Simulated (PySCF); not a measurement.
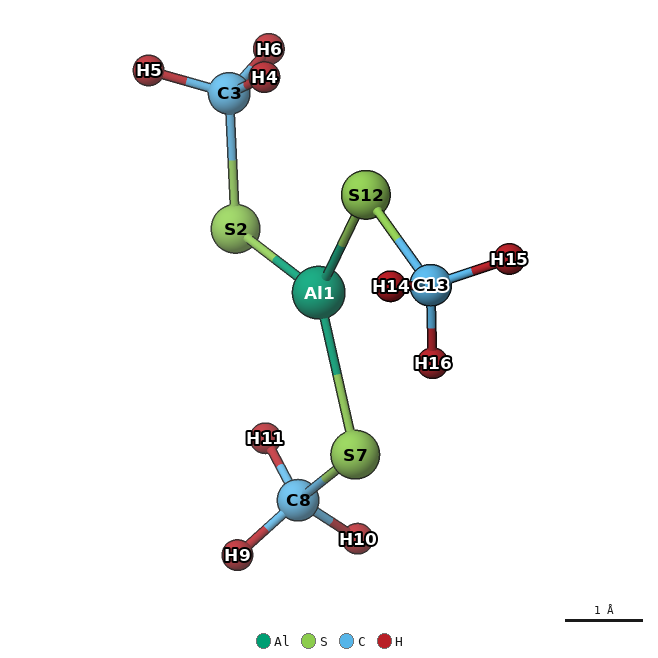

Numbered structure. The computed structure is the end point of a PBE0-D3(BJ)/def2-SVP optimisation. No frequency run is at hand to confirm it as a minimum.

Q: Describe the coordination of atom 1.

A: Al1 has 3 neighbours (S2 at 2.18, S7 at 2.18, S12 at 2.18 Å); the arrangement is trigonal planar.

Q: Describe the coordination of atom 8.

A: C8 has 4 neighbours (S7 at 1.83, H9 at 1.10, H10 at 1.10, H11 at 1.10 Å); the arrangement is tetrahedral.

Q: Describe the coordination of atom 2.

A: S2 has 2 neighbours (Al1 at 2.18, C3 at 1.83 Å); the arrangement is bent.

Q: How are the neighbours of atom 3 arranged?

A: C3 has 4 neighbours (S2 at 1.83, H4 at 1.10, H5 at 1.10, H6 at 1.10 Å); the arrangement is tetrahedral.

Q: What is the dihedral angle S7–Al1–S12–C13?

A: 0° in size, that is syn (eclipsed).

Time and hardware: the PBE0-D3(BJ)/def2-SVP geometry optimisation behind this (16 atoms in its input) took 65 s (wall time) on one thread of Arm Neoverse V1, with a peak memory of 0.63 GiB. The host was shared with other jobs, which can slow a run.
